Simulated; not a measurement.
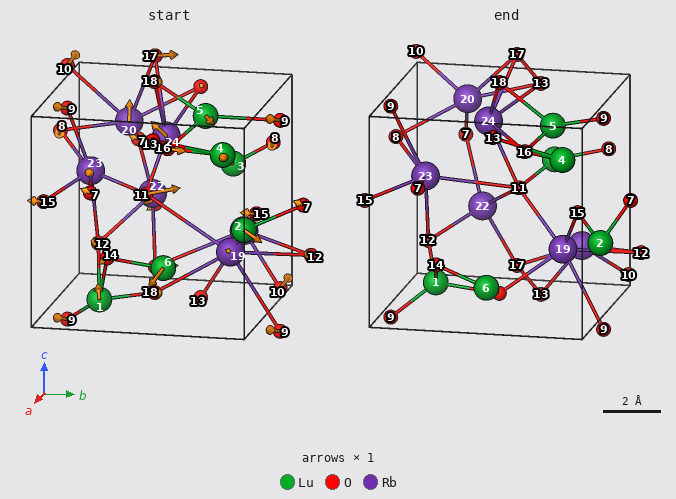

The structure of an amorphous cell of composition RbLuO2 (coarse preliminary run) before (left) and after (right) a relaxation, at one scale. The orange arrows give the displacements, at their true length.

The picture is a ball-and-stick view of the cell of the calculation, seen slightly off an axis.

Method: DFT PBEsol, scalar-relativistic, plane waves, PAW.

Input
```yaml
crystal:
  lattice:
    - [7.7570864408, 0.0, 0.0]
    - [0.0, 7.7570864408, 0.0]
    - [0.0, 0.0, 7.7570864408]
  atoms:
    - { symbol: Lu, position: [0.6473439664, 0.240568295, 0.0554116199] }
    - { symbol: Lu, position: [0.8997450144, 0.976752404, 0.491950994] }
    - { symbol: Lu, position: [0.2543782895, 0.7815170069, 0.6300325397] }
    - { symbol: Lu, position: [0.8819536223, 0.8730422309, 0.8372094783] }
    - { symbol: Lu, position: [0.5997459552, 0.7292329813, 0.9415307416] }
    - { symbol: Lu, position: [0.8795536739, 0.5934591557, 0.2842350442] }
    - { symbol: O, position: [0.8671677911, 0.2479934632, 0.6174455479] }
    - { symbol: O, position: [0.2836892571, 0.9757934115, 0.7495489923] }
    - { symbol: O, position: [0.5008858196, 0.0574689845, 0.9143974643] }
    - { symbol: O, position: [0.1852346415, 0.9862815975, 0.0318420486] }
    - { symbol: O, position: [0.5047111511, 0.4278076373, 0.5296681034] }
    - { symbol: O, position: [0.3613223845, 0.1714257894, 0.2456143537] }
    - { symbol: O, position: [0.0639111193, 0.5855577568, 0.9351107279] }
    - { symbol: O, position: [0.8030606025, 0.3121009014, 0.2963310477] }
    - { symbol: O, position: [0.6581418207, 0.9812090584, 0.5071778895] }
    - { symbol: O, position: [0.7921895303, 0.5944544751, 0.8278449631] }
    - { symbol: O, position: [0.218755243, 0.4063315047, 0.1105990972] }
    - { symbol: O, position: [0.5566713803, 0.4798995402, 0.0788258649] }
    - { symbol: Rb, position: [0.5419611253, 0.8326458744, 0.2873477747] }
    - { symbol: Rb, position: [0.1425489181, 0.266964252, 0.7721382035] }
    - { symbol: Rb, position: [0.1773392365, 0.8144643631, 0.2950014244] }
    - { symbol: Rb, position: [0.2157389351, 0.3931764811, 0.4562632097] }
    - { symbol: Rb, position: [0.4517335843, 0.1557218136, 0.6110647057] }
    - { symbol: Rb, position: [0.3757099951, 0.4940309604, 0.7755810398] }
basis:
  ecutwfc: 420
kpoints:
  mp_grid: { grid: [1, 1, 1] }
hamiltonian:
  xc: pbesol
scf:
  occupations: { method: gaussian, width: 0.1 }
  convergence: { dr2_threshold: 0.0001 }
output:
  forces: true
  stress: false
  eigenvalues: true
relax:
  adjacent_minimum: "off"
  f_tol: 0.3
  max_steps: 10
```

Run as
```bash
dft run input.yaml --threads 8 --pin off --max-ram 14336MiB --backend cpu --events-out ev --progress --plain --runs-dir out
```

Question: Describe what moved and what it gained.

Answer: The relaxation stopped without meeting its thresholds, so the last structure isn't shown to be converged. It used up its limit of 10 steps. Over 9 geometry steps the energy falls by 1510 meV per atom. Largest force component: 6.4 eV/Å at the start, 1.2 eV/Å at the end. The atom that moves furthest is O11 (1.29 Å roughly along [−1 2 0]). Largest moves by element: O 1.29 Å, Lu 0.96 Å, Rb 0.87 Å. The lattice vectors keep their values. Near-neighbour distances that change, for instance: Lu3–O11 3.450 → 1.969 Å, Lu2–Lu6 3.385 → 4.656 Å, Rb20–Rb22 2.699 → 3.850 Å, Rb22–Rb24 2.879 → 4.026 Å. New bonds form: Lu2–O14 (3.10 → 2.19 Å), Lu3–O11 (3.45 → 1.97 Å), Lu4–O10 (2.93 → 1.97 Å), Lu4–O8 (3.29 → 2.28 Å). Among the angles between lasting bonds that change: O11–Rb24–O13 145.8° → 93.9°, Rb20–O17–Rb22 152.7° → 107.9°, Lu2–O15–Rb23 138.2° → 96.0°.

Limits of the set-up: the periodic images lie only 7.8 Å apart, so the values are limited by the cell's size.

Cost: the PBEsol relaxation behind this (24 atoms in its input) lasted 23 s of wall time on 8 threads of Arm Neoverse V1, with a peak memory of 0.62 GiB. The host was shared, so the time is rough. The program was a development build.
